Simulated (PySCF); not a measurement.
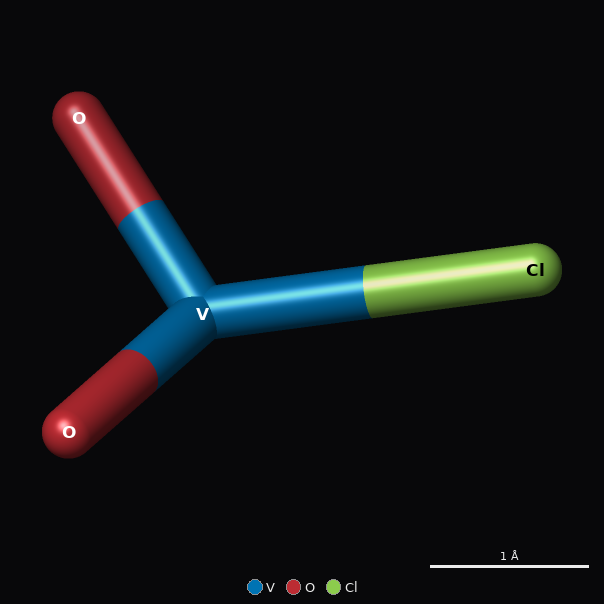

Rendered structure (stick style).

Charge 0, singlet. The geometry was computed by an optimisation with PBE0/def2-SVP.

Describe the molecule.

Formula VClO₂. The point group is Cs.

The parts below concern this one geometry. Atoms keep their numbers from picture to picture.

**Shape**

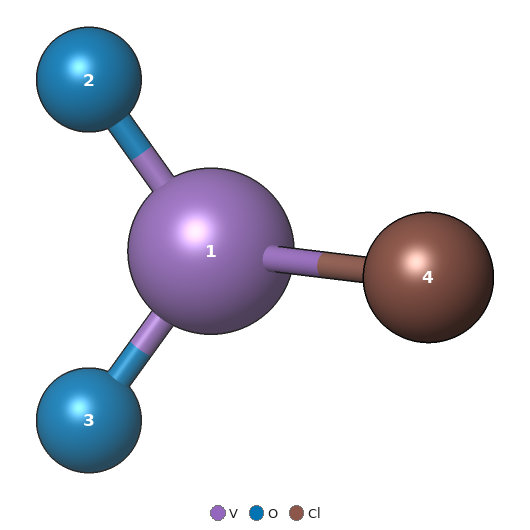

The atoms are numbered.

Which atoms are bonded, and how long are the bonds?

```
  bond  length (Å)
 V1–O2       1.556
 V1–O3       1.556
V1–Cl4       2.177
```

**Electronic properties**

Level of theory: RKS-based PBE0, V def2-SVP, O def2-SVP, Cl def2-SVP; non-relativistic; density fitting (PySCF 2.14.0).

What does the calculation give?

- dipole moment: 3.05 D
- HOMO energy (Kohn–Sham orbital): −9.04 eV
- LUMO energy (Kohn–Sham orbital): −4.16 eV
- HOMO–LUMO gap: 4.87 eV
- mean static polarisability: 35.9 bohr³
- ideal-gas entropy at 298 K (rigid rotor, harmonic): 304.8 J/(mol K)
- harmonic zero-point energy: 21.0 kJ/mol

**Vibrations**

Harmonic vibrations computed with RKS-based PBE0, V def2-SVP, O def2-SVP, Cl def2-SVP; non-relativistic; density fitting (PySCF 2.14.0) at a stationary point of the same level.

List the wavenumbers.

Answer. 6 modes: 153, 197, 367, 507, 1139, 1152 cm⁻¹.

**Thermal motion**

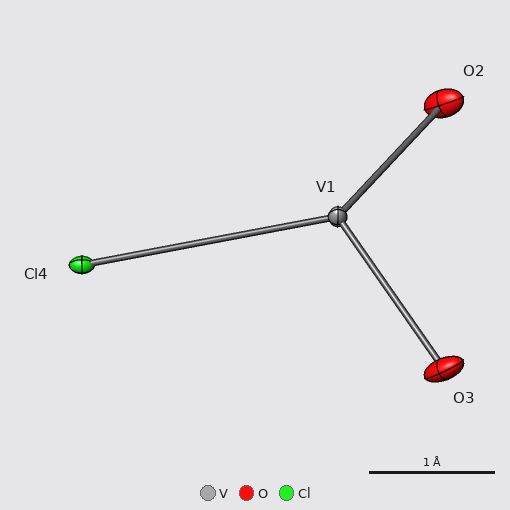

Displacement ellipsoids at the 50 % level, enlarged 2 times, from the internal vibrations of the free molecule (harmonic, no overall translation or rotation; no half-axis is drawn under 0.075 Å). Vibrations computed with RKS-based PBE0, V def2-SVP, O def2-SVP, Cl def2-SVP; non-relativistic; density fitting (PySCF 2.14.0). Temperature: 100 K.

List U_eq and the three principal root-mean-square amplitudes for each kind of atom.

```json
{"atom": "V1", "U_eq (Å²)": "0.00062", "rms amplitudes (Å)": "0.017, 0.021, 0.034"}
{"atom": "O2, O3", "U_eq (Å²)": "0.0019", "rms amplitudes (Å)": "0.029, 0.036, 0.060"}
{"atom": "Cl4", "U_eq (Å²)": "0.00062", "rms amplitudes (Å)": "0.014, 0.024, 0.033"}
```

The search tried a few shapes and spins; others may lie lower.

The PySCF run behind this (4 atoms in its input) took 29 s of wall time on 4 threads (processor not recorded).
